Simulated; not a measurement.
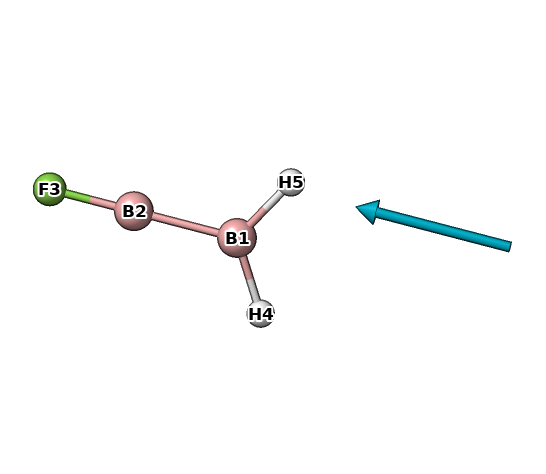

The arrow beside the molecule shows the direction of the dipole moment, from the negative to the positive end (its length means nothing). The species is neutral and a spin doublet. The geometry was computed by an optimisation with PBE-D4/def2-SVP. No frequency run is at hand to confirm it as a minimum. Properties computed with UKS PBE-D4/def2-SVP.

Question: Estimate the dipole moment.

Answer: 1.57 D; it points from the side of H4, H5 to the side of F3 (the outermost atoms at the two ends).

Timing: the run behind this (5 atoms in its input) took 37 s (wall time) on 2 threads of Arm Neoverse V1. The host was shared, and the program was a development build.
